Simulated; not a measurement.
# From contact to tunnelling in a linear Ru chain, part 2 of 4

Aim: how does the conductance of a linear Ru chain fall as one bond is opened?

DFT LDA, plane waves, PAW; relaxation of a chain's period (the session's first sound run).

So far. Step 2 (Relaxation of atoms and period): The cell's length comes to 2.138 Å with no moment. That is -21 % against the start, more than a small adjustment.

### 3. The wire at its relaxed period

This step: DFT LDA, plane waves, PAW; channels and complex bands of a perfect chain.

At the relaxed period the Bloch states of the perfect chain are found at each energy: those that move forward count the open channels, and those that decay describe how a disturbance dies away inside the wire itself. An energy step of 0.035 eV is under the 0.039 eV that the program asks for its thermal average at 300 K.

File input.yaml:

```yaml
crystal:
  lattice:
    - [7.5, 0.0, 0.0]
    - [0.0, 7.5, 0.0]
    - [0.0, 0.0, 2.1384728382]
  atoms:
    - { symbol: Ru, position: [0.5, 0.5, 0.0] }
kpoints:
  mp_grid: { grid: [1, 1, 38] }
scf:
  occupations: { method: fermi_dirac, width: 0.05 }
hamiltonian:
  xc: lda
output:
  transmission:
    e_range: [-2, 2]
    de: 0.035
    kmesh: [1, 1]
    reduced_basis: true
    leads: [[0, 0]]
```

Started as:

```console
> dft run input.yaml --threads 4 --pin off --max-ram 8192MiB --backend cpu --events-out ev --progress --plain --runs-dir out
```

Numbers of over 12 decimals in the logs are rounded to 6 here.

The log of the run:

```text
[...]
Crystal: 1 atoms, lattice volume = 120.289 Å³
Basis set: ecut = 420 eV, 2351 PW (Γ)
Bands: 12, of which v1, the nominal top of the filled ones, is band 8 counted from 1 (7 counted from 0)
Symmetry: 16 space group operations
[...]
k-points: 20 of 38
[...]
SCF iter   1: F=—  HF=-5753.567382 eV  |F-HF|=—  |Δ(HF+E_count)|=         —  Δρ=1.35e-2  dr2=1.30e-1  ethr=1.77e-3  ⟨swp⟩=6.2  Hψ=1508  notcnv=0
[...]
SCF iter   8: F=-5753.538500 eV  HF=-5753.538500 eV  |F-HF|=1.22e-9  |Δ(HF+E_count)|=   2.74e-8  Δρ=1.07e-6  dr2=1.50e-9  ethr=6.25e-10  ⟨swp⟩=2.5  Hψ=597  notcnv=0
SCF 1 converged in 8 iterations: F = -5753.538500 eV  dr2 = 1.50e-9
[...]
transmission: 3 of 18 steps passed
transmission: 6 of 18 steps passed
[...]
transmission: 18 of 18 steps passed
SCF converged after 8 iterations
Free energy (F): -5753.538500 eV
[...]
Internal energy: -5753.513636 eV  (E = F + TS)
E sigma→0 (E₀):  -5753.526068 eV
Entropy (-TS):   -0.024863 eV (-24.863 meV/atom)
Fermi energy:    -2.131191 eV
[...]
--- Band table (eV; the first three rows and the last of 20) ---
  k-point 0: bands = [... 4 lower, -8.4071, -3.8072, -3.7994, -3.6059, 0.6153, 0.6153, 0.7562, 0.7562]
  k-point 1: bands = [... 4 lower, -8.3401, -3.7960, -3.7882, -3.5845, 0.2992, 0.2992, 1.0260, 1.0260]
  k-point 2: bands = [... 4 lower, -8.1407, -3.7623, -3.7547, -3.5202, -0.1287, -0.1287, 1.3218, 1.3218]
  k-point 19: bands = [... 4 lower, -6.8191, -6.8191, -1.8560, -1.8552, 0.0041, 4.6535, 8.8737, 8.8737]
--- Transmission ---
  basis      : 497 plane waves across, 3 finite elements along
  points     : 1, standing for a mesh of 1 x 1
  filling    : by the input's occupations and mesh, since the crystals that have channels conduct as metals do. If one of these is a semiconductor, that mesh has misplaced its level
  energies   : 115 from -2.000000 to 1.990000 eV about the Fermi level, 0.035000 eV apart; the leads are filled to 0.000000 eV, and channels, transmission and decay are at -0.005000 eV
  crystal 0  : Ru1, at the sites [0, 0], period 2.1385 Å: whole cells are its period
    offset         : up to 0.0000 Å between an atom of the period and one for which it stands
    filled         : 12.7 meV under the level at which it is neutral
    channels       : 6.000000e0 a spin
    conductance    : 8.2646e14 S/m² at 300 K; may be off by some 0.0 % by where its bands' edges are placed, 0.0 % from the distance to neutral
```

The job ended after 3.8 s (4 threads of Intel Xeon 6975P-C (Granite Rapids), shared host; peak memory 0.61 GiB; 12 s of CPU time).

In the SCF lines HF is the Harris–Foulkes energy and dr2 the Hartree energy of the density residual, in eV; the loop may stop once dr2 is under the threshold and the program's other checks hold. Hψ counts applications of the Hamiltonian.

Numbers from this step:

| Item | Value |
| --- | --- |
| energy at zero smearing | -5753.5261 eV |
| channels at the energy nearest the Fermi level, one spin | 6 |
| conductance of the lead as this run defines it | 6.000 G₀ |
| band gap | 0 eV |

Open channels of the lead, one spin against energy, zero at the Fermi level:

| energy (eV) | open channels of the lead, one spin |
| --- | --- |
| -2.000 | 3 |
| -1.790 | 3 |
| -1.615 | 5 |
| -1.405 | 6 |
| -1.195 | 6 |
| -0.985 | 6 |
| -0.810 | 6 |
| -0.600 | 6 |
| -0.390 | 6 |
| -0.215 | 6 |
| -0.005 | 6 |
| 0.205 | 6 |
| 0.415 | 4 |
| 0.590 | 4 |
| 0.800 | 4 |
| 1.010 | 4 |
| 1.185 | 4 |
| 1.395 | 4 |
| 1.605 | 4 |
| 1.815 | 4 |

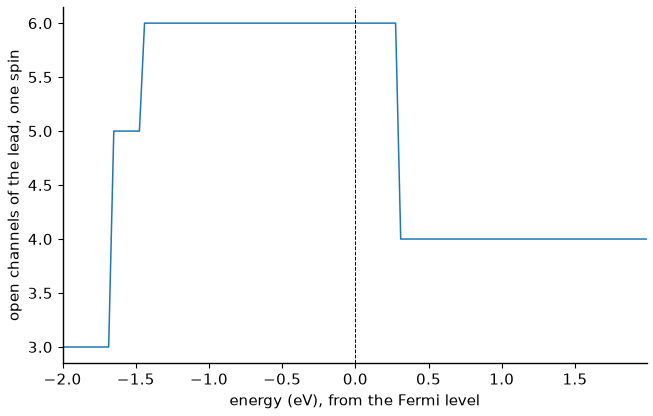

Open channels of the lead, one spin, plotted against energy.

The slowest values at each energy, most degenerate partners merged, listed up to 1.5 1/Å. Table of Im kz of the slowest decaying states by energy, zero at the Fermi level:

| energy (eV) | decay 1 (Å⁻¹) | decay 2 (Å⁻¹) | decay 3 (Å⁻¹) | decay 4 (Å⁻¹) |
| --- | --- | --- | --- | --- |
| -2.000 | 0.386 | 0.407 | 0.413 | 1.28 |
| -1.510 | 0.0993 | 1.23 | 1.31 | 1.44 |
| -0.985 | 1.17 | 1.26 | 1.39 | - |
| -0.495 | 1.11 | 1.21 | 1.34 | - |
| -0.005 | 1.05 | 1.15 | 1.29 | 1.47 |
| 0.485 | 0.272 | 0.273 | 0.992 | 1.09 |
| 1.010 | 0.483 | 0.483 | 0.920 | 1.03 |
| 1.500 | 0.595 | 0.595 | 0.850 | 0.959 |

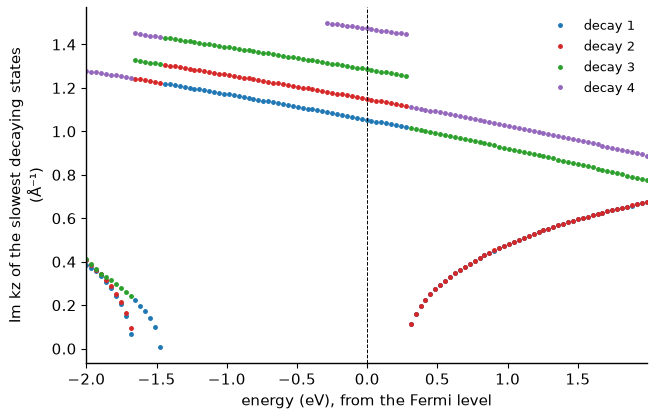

Im kz of the slowest decaying states against energy.

By hand: the program gives 8.2646 × 10^14 S/m² over the cell's cross-section of 56.25 Å² = 5.625 × 10^-19 m², so one cell conducts 4.649 × 10^-4 S. Divided by G0 = 2e²/h = 7.748 × 10^-5 S this is 6.00 G0, a resistance of 2.15 kΩ.

At the computed energy nearest the Fermi level there are 6 channels a spin, and the thermal average gives 6.00 G₀.

### 4. Transmission between the leads, stretch of the bond -0.2 Å

This step: DFT LDA, plane waves, PAW; transmission of a junction in a chain.

System of this step: linear Ru chain. The cell holds 12 atoms: 12 Ru. Cell: a = 7.500 Å, b = 7.500 Å, c = 25.462 Å, α = 90.0°, β = 90.0°, γ = 90.0°. Vacuum lies along a and b. The structure's axis is c.

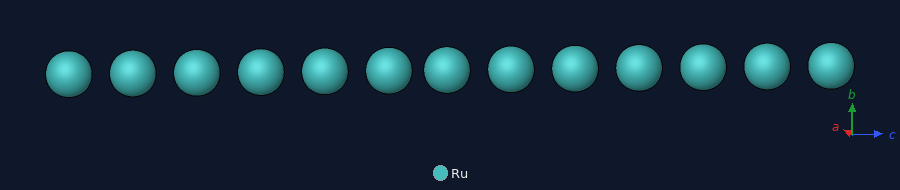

The cell of this step (ruthenium teal). Some periodic images of atoms are drawn too.

The cell is now read as a scatterer between two semi-infinite leads, named by two sites one period apart. The scattering states in its self-consistent potential are matched to the leads' states at each energy. One point across is taken, as for a wire in vacuum.

File input.yaml:

```yaml
crystal:
  lattice:
    - [7.5, 0.0, 0.0]
    - [0.0, 7.5, 0.0]
    - [0.0, 0.0, 25.4616740585]
  atoms:
    - { symbol: Ru, position: [0.5, 0.5, 0.0] }
    - { symbol: Ru, position: [0.5, 0.5, 0.083987912] }
    - { symbol: Ru, position: [0.5, 0.5, 0.167975824] }
    - { symbol: Ru, position: [0.5, 0.5, 0.251963736] }
    - { symbol: Ru, position: [0.5, 0.5, 0.335951648] }
    - { symbol: Ru, position: [0.5, 0.5, 0.41993956] }
    - { symbol: Ru, position: [0.5, 0.5, 0.496072528] }
    - { symbol: Ru, position: [0.5, 0.5, 0.58006044] }
    - { symbol: Ru, position: [0.5, 0.5, 0.664048352] }
    - { symbol: Ru, position: [0.5, 0.5, 0.748036264] }
    - { symbol: Ru, position: [0.5, 0.5, 0.832024176] }
    - { symbol: Ru, position: [0.5, 0.5, 0.916012088] }
kpoints:
  mp_grid: { grid: [1, 1, 5] }
scf:
  occupations: { method: fermi_dirac, width: 0.05 }
hamiltonian:
  xc: lda
output:
  transmission:
    e_range: [-2, 2]
    de: 0.035
    kmesh: [1, 1]
    reduced_basis: true
    leads: [[11, 0]]
  dos: { projected: true, e_range: [-4, 3] }
  write_potential: true
  write_density: true
  volumetric_format: npy
```

The log of the run:

```text
[...]
Crystal: 12 atoms, lattice volume = 1432.219 Å³
Basis set: ecut = 420 eV, 28021 PW (Γ)
Bands: 116, of which v1, the nominal top of the filled ones, is band 96 counted from 1 (95 counted from 0)
Symmetry: 16 space group operations
[...]
k-points: 3 of 5
[...]
SCF iter   1: F=—  HF=-69042.374263 eV  |F-HF|=—  |Δ(HF+E_count)|=         —  Δρ=1.42e-2  dr2=2.55e0  ethr=1.77e-3  ⟨swp⟩=6.7  Hψ=1382  notcnv=0
[...]
SCF iter  10: F=-69042.006974 eV  HF=-69042.006975 eV  |F-HF|=3.61e-8  |Δ(HF+E_count)|=   1.77e-8  Δρ=1.23e-6  dr2=4.61e-8  ethr=5.21e-11  ⟨swp⟩=9.3  Hψ=827  notcnv=0
SCF 1 converged in 10 iterations: F = -69042.006974 eV  dr2 = 4.61e-8
[...]
transmission: 32 of 192 steps passed
transmission: 64 of 192 steps passed
[...]
transmission: 192 of 192 steps passed
SCF converged after 10 iterations
Free energy (F): -69042.006974 eV
[...]
Internal energy: -69041.729338 eV  (E = F + TS)
E sigma→0 (E₀):  -69041.868156 eV
Entropy (-TS):   -0.277636 eV (-23.136 meV/atom)
Fermi energy:    -2.061294 eV
[...]
--- Band table (eV) ---
  k-point 0: bands = [... 92 lower, -2.3613, -2.3590, -2.3377, -2.3377, -1.9573, -1.9561, -1.9465, -1.9453, ... 16 higher]
  k-point 1: bands = [... 92 lower, -2.2710, -2.2689, -2.0313, -2.0313, -2.0191, -2.0177, -1.9837, -1.8953, ... 16 higher]
  k-point 2: bands = [... 92 lower, -2.2284, -2.1801, -2.1783, -2.0952, -2.0935, -1.9643, -1.8511, -1.8501, ... 16 higher]
--- Transmission ---
  basis      : 497 plane waves across, 32 finite elements along
  points     : 1, standing for a mesh of 1 x 1
[...]
crystal 0  : Ru1, at the sites [11, 0], period 2.1385 Å, over 25.66 Å; its Hamiltonian steps by up to 2.8 meV
[...]
filled         : 3.7 meV over the level at which it is neutral
    channels       : 6.000000e0 a spin
[...]
junction   : crystal 0 to crystal 0, -0.37 to 22.95 Å
    transmission   : 5.790283e0 a spin
    error estimate : 2.234903e-3 a spin from the reduction of the transverse basis, at the most 4.861652e-3 at 0.205000 eV
    conductance    : 7.9747e14 S/m² at 300 K (7.9747e14 on every other energy)
    error estimate : 0.0 % from the energy spacing and 0.0 % from band edges of the leads and from resonances (wavevectors taken as independent; lower de), 0.0 % from the reduction of the transverse basis, 0.0 % from the steps of its leads' Hamiltonians or their offsets (lay more layers), 0.0 % from the distance to neutral
    resistance     : 4.3999e-5 Ω µm² beyond half of each lead's own
```

Wall time 19 s (4 threads); peak memory 2.5 GiB; 69 s of CPU time.

This step gave:

| Quantity | Value |
| --- | --- |
| energy at zero smearing | -69041.8682 eV |
| transmission at the energy nearest the Fermi level, one spin | 5.790 |
| step of the lead's Hamiltonian | 2.8 meV |
| conductance of the junction | 5.790 G₀ |

The transmission, one spin by energy, zero at the Fermi level:

| energy (eV) | transmission, one spin |
| --- | --- |
| -2.0000 | 2.63 |
| -1.7550 | 2.57 |
| -1.5100 | 3.55 |
| -1.2650 | 4.74 |
| -0.9850 | 5.31 |
| -0.7400 | 5.57 |
| -0.4950 | 5.72 |
| -0.2500 | 5.78 |
| -0.0400 | 5.79 |
| -0.0050 | 5.79 |
| 0.2400 | 5.62 |
| 0.4850 | 3.80 |
| 0.7650 | 3.78 |
| 1.0100 | 3.76 |
| 1.2550 | 3.72 |
| 1.5000 | 3.68 |
| 1.7450 | 3.59 |

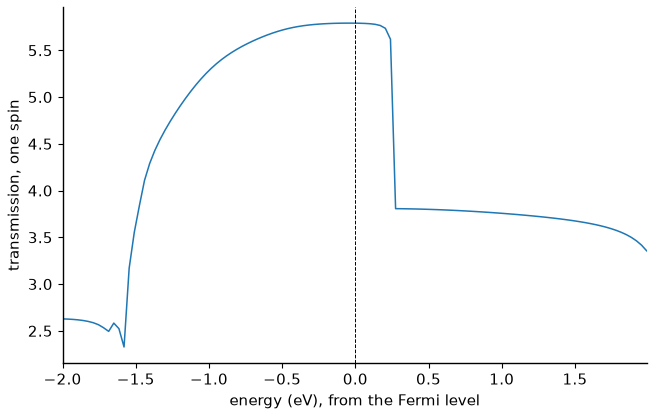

Transmission, one spin, plotted against energy.

Table of open channels of the lead, one spin by energy, zero at the Fermi level:

| energy (eV) | open channels of the lead, one spin |
| --- | --- |
| -2.000 | 3 |
| -1.510 | 5 |
| -0.985 | 6 |
| -0.495 | 6 |
| -0.005 | 6 |
| 0.485 | 4 |
| 1.010 | 4 |
| 1.500 | 4 |

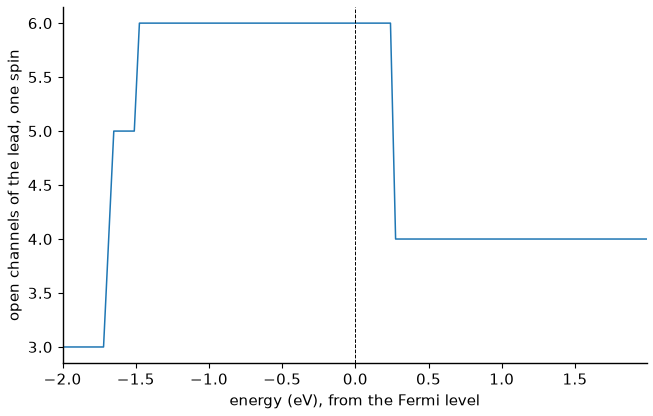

Open channels of the lead, one spin, plotted against energy.

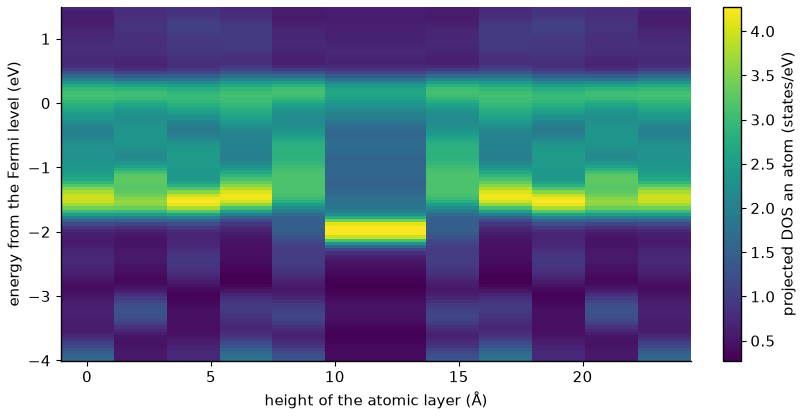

Projected DOS an atom over height of the atomic layer and energy from the Fermi level. Layers: Ru Ru Ru Ru Ru Ru Ru Ru Ru Ru Ru Ru (hydrogen named only where alone); broadened by a Gaussian of 0.15 eV, since few k-points sample the long cell.

By hand: the program gives 7.9747 × 10^14 S/m² over the cell's cross-section of 56.25 Å² = 5.625 × 10^-19 m², so one cell conducts 4.486 × 10^-4 S. Divided by G0 = 2e²/h = 7.748 × 10^-5 S this is 5.79 G0, a resistance of 2.23 kΩ.

The conductance is 5.79 G₀, with 6 channels a spin open in the lead. The lead's Hamiltonian steps by 2.8 meV, which the program lets pass, though it counts in the error estimate.

### 5. Transmission between the leads, stretch of the bond 0.3 Å

The bond is now opened by 0.3 Å, the other bonds kept.

The cell differs from the one that the last finished run ended in (c 25.462 → 25.962 Å).

input.yaml, the sections that differ from step 4:

```yaml
crystal:
  lattice:
    - [7.5, 0.0, 0.0]
    - [0.0, 7.5, 0.0]
    - [0.0, 0.0, 25.9616740585]
  atoms:
    - { symbol: Ru, position: [0.5, 0.5, 0.0] }
    - { symbol: Ru, position: [0.5, 0.5, 0.082370375] }
    - { symbol: Ru, position: [0.5, 0.5, 0.164740751] }
    - { symbol: Ru, position: [0.5, 0.5, 0.247111126] }
    - { symbol: Ru, position: [0.5, 0.5, 0.329481502] }
    - { symbol: Ru, position: [0.5, 0.5, 0.411851877] }
    - { symbol: Ru, position: [0.5, 0.5, 0.505777748] }
    - { symbol: Ru, position: [0.5, 0.5, 0.588148123] }
    - { symbol: Ru, position: [0.5, 0.5, 0.670518498] }
    - { symbol: Ru, position: [0.5, 0.5, 0.752888874] }
    - { symbol: Ru, position: [0.5, 0.5, 0.835259249] }
    - { symbol: Ru, position: [0.5, 0.5, 0.917629625] }
# kpoints, scf, hamiltonian, output: as in step 4
```

The log of the run:

```text
[...]
Crystal: 12 atoms, lattice volume = 1460.344 Å³
Basis set: ecut = 420 eV, 28519 PW (Γ)
Bands: 116, of which v1, the nominal top of the filled ones, is band 96 counted from 1 (95 counted from 0)
Symmetry: 16 space group operations
[...]
k-points: 3 of 5
[...]
SCF iter   1: F=—  HF=-69042.351872 eV  |F-HF|=—  |Δ(HF+E_count)|=         —  Δρ=1.33e-2  dr2=2.13e0  ethr=1.77e-3  ⟨swp⟩=6.7  Hψ=1373  notcnv=0
[...]
SCF iter  10: F=-69042.085013 eV  HF=-69042.085013 eV  |F-HF|=3.46e-8  |Δ(HF+E_count)|=   1.56e-8  Δρ=1.27e-6  dr2=5.01e-8  ethr=5.21e-11  ⟨swp⟩=10.0  Hψ=897  notcnv=0
SCF 1 converged in 10 iterations: F = -69042.085013 eV  dr2 = 5.01e-8
[...]
transmission: 33 of 198 steps passed
transmission: 66 of 198 steps passed
[...]
transmission: 198 of 198 steps passed
SCF converged after 10 iterations
Free energy (F): -69042.085013 eV
[...]
Internal energy: -69041.776396 eV  (E = F + TS)
E sigma→0 (E₀):  -69041.930705 eV
Entropy (-TS):   -0.308617 eV (-25.718 meV/atom)
Fermi energy:    -2.148901 eV
[...]
--- Band table (eV) ---
  k-point 0: bands = [... 92 lower, -2.3984, -2.3957, -2.3556, -2.3556, -2.0630, -2.0617, -2.0337, -2.0324, ... 16 higher]
  k-point 1: bands = [... 92 lower, -2.3338, -2.3316, -2.1097, -2.1082, -2.1069, -2.1069, -2.0899, -1.9967, ... 16 higher]
  k-point 2: bands = [... 92 lower, -2.3040, -2.2560, -2.2540, -2.1749, -2.1732, -2.0832, -1.9610, -1.9599, ... 16 higher]
--- Transmission ---
  basis      : 497 plane waves across, 33 finite elements along
  points     : 1, standing for a mesh of 1 x 1
[...]
filled         : 3.4 meV over the level at which it is neutral
    channels       : 6.000000e0 a spin
[...]
junction   : crystal 0 to crystal 0, -0.37 to 23.45 Å
    transmission   : 5.384539e0 a spin
[...]
conductance    : 7.4054e14 S/m² at 300 K (7.4047e14 on every other energy)
[...]
resistance     : 1.4040e-4 Ω µm² beyond half of each lead's own
```

The job ended after 20 s (4 threads; peak memory 2.5 GiB; 73 s of CPU time).

Numbers from this step:

* energy at zero smearing: -69041.9307 eV
* transmission at the energy nearest the Fermi level, one spin: 5.385
* step of the lead's Hamiltonian: 3.8 meV
* conductance of the junction: 5.376 G₀

Table of transmission, one spin by energy, zero at the Fermi level:

| energy (eV) | transmission, one spin |
| --- | --- |
| -2.000 | 2.22 |
| -1.790 | 2.29 |
| -1.615 | 2.54 |
| -1.405 | 3.13 |
| -1.195 | 3.52 |
| -0.985 | 3.91 |
| -0.810 | 4.24 |
| -0.600 | 4.64 |
| -0.390 | 5.06 |
| -0.215 | 5.30 |
| -0.040 | 5.39 |
| -0.005 | 5.38 |
| 0.205 | 4.95 |
| 0.415 | 3.55 |
| 0.590 | 3.54 |
| 0.800 | 3.52 |
| 1.010 | 3.49 |
| 1.185 | 3.46 |
| 1.395 | 3.42 |
| 1.605 | 3.36 |
| 1.815 | 3.25 |

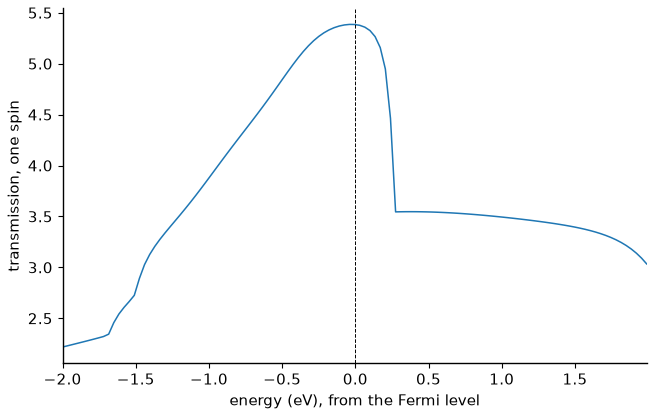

Transmission, one spin, plotted against energy.

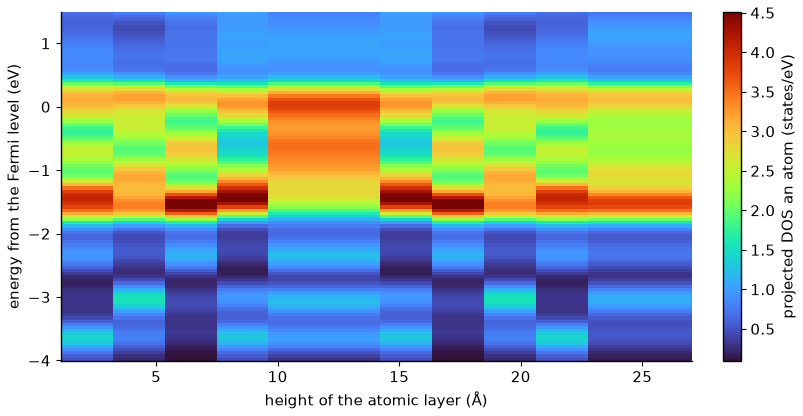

Projected DOS an atom over height of the atomic layer and energy from the Fermi level. Layers: Ru Ru Ru Ru Ru Ru Ru Ru Ru Ru Ru Ru (hydrogen named only where alone); broadened by a Gaussian of 0.15 eV, since few k-points sample the long cell.

The conductance is 5.38 G₀, with 6 channels a spin open in the lead. The conductance is 0.93 times that of the last run that gave one. The lead's Hamiltonian steps by 3.8 meV, which the program lets pass, though it counts in the error estimate.

(Part 2 of 4 ends here.)

[Logs are printed without paths, hosts, clocks, repeated set-up lines and the standing remarks that a program may print on its own settings, such as how far it seeks lower states.]

[Hosts, paths, dates, database ids (printed as entryN), source tags and the programs' standing remarks are cut or masked in the printed files.]
